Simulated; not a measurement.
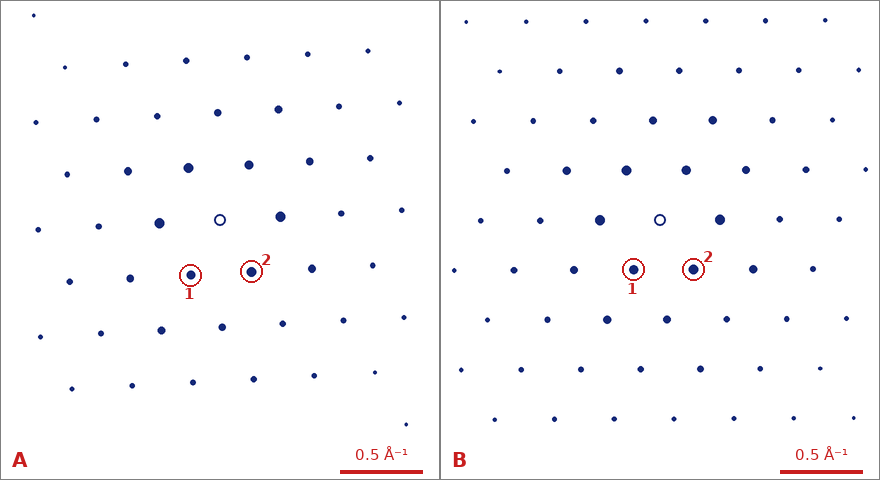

Kinematic electron diffraction patterns (200 kV, B = 0.5 Å², same scale) along [111] of the run's own cell, for the start and the end of one relaxation of Lu2AlN2 with DFT, PAW plane waves, r2scan. k mesh 7×7×7. The start is a generated model structure, and the relaxation ends in the nearest stationary point of its symmetry, not necessarily the ground state. Spot 1 is -1 1 0 and spot 2 is -1 0 1 in both.

Start structure:

```
CELL_PARAMETERS angstrom
0.00000 3.69072 0.00000
3.69072 0.00000 0.00000
1.84536 1.84536 -5.86617
ATOMIC_POSITIONS crystal
Lu 0.34400 0.34400 0.31200
Lu 0.65600 0.65600 0.68800
Al 0.00000 0.00000 0.00000
N 0.25000 0.75000 0.50000
N 0.75000 0.25000 0.50000
```

> Which pattern belongs to the start structure, and which to the relaxed one?

A is the start: its cell gives d(1) = 2.610 Å, d(2) = 2.684 Å and an angle of 59.1°. B is the relaxed structure, with d(1) = 2.891 Å (+10.8 %), d(2) = 2.725 Å (+1.5 %) and 61.9°.

> What did the relaxation do to the structure and the energy?

The volume changed by +14.7 % to 18.33 Å³ an atom; with the mean shift removed, the atoms moved by up to 0.23 Å relative to the cell; the space group stayed I4/mmm (No. 139); the free energy fell by 210 meV an atom. Relaxed cell: a = 4.088 Å, b = 4.088 Å, c = 6.198 Å, α = 70.74°, β = 70.74°, γ = 90.00°.

Time and hardware: the run behind this (5 atoms in its input) took 2.6 min of wall time on 2 threads of Arm Neoverse V1. The command was `dft run input.yaml --threads 2 --pin off --max-ram 3584MiB --backend cpu --events-out ev --progress --plain --runs-dir out`. The host was shared, and the program was a development build.
